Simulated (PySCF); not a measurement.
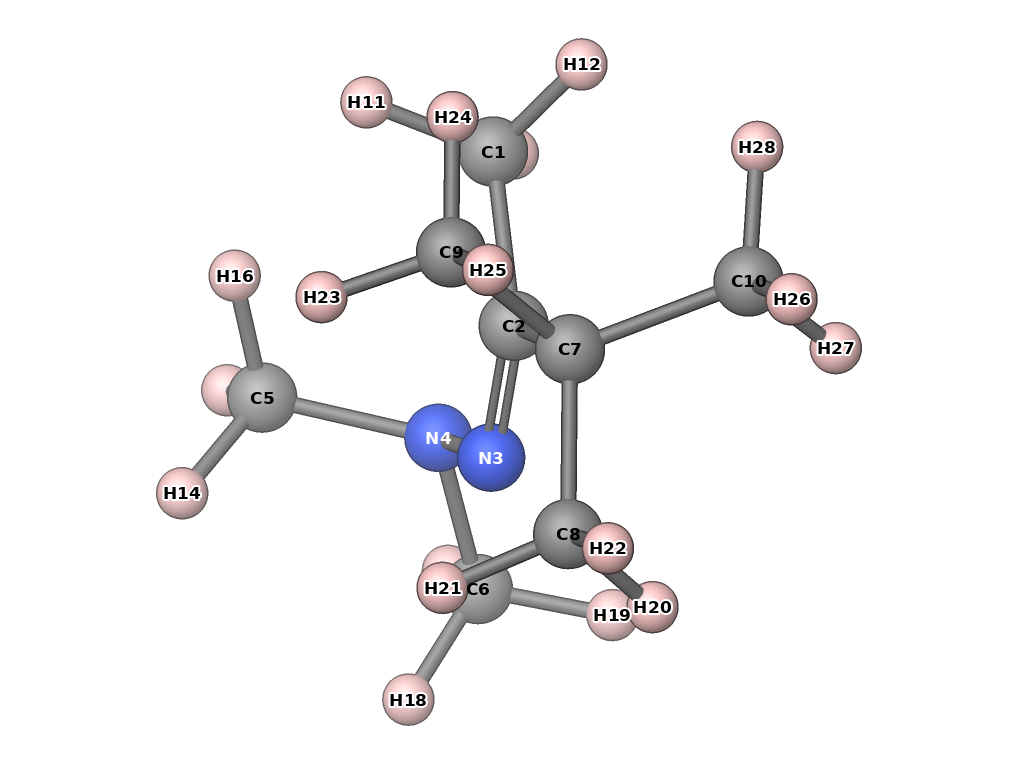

N4 lies behind N3. The molecule seen a little off the N3–N4 bond, N3 in front. Distant atoms are faded towards the background colour. Computed geometry: PBE0-D3(BJ)/def2-SVP optimisation. No frequency run is at hand to confirm it as a minimum.

**What is the torsion angle C2–N3–N4–C5? The sign is positive where the front bond must turn clockwise to cover the back bond.**

−77°, synclinal (gauche).

The PBE0-D3(BJ)/def2-SVP geometry optimisation behind this (28 atoms in its input) took 12 min on one thread of Arm Neoverse V1, with a peak memory of 1 GiB. The host was shared with other jobs.
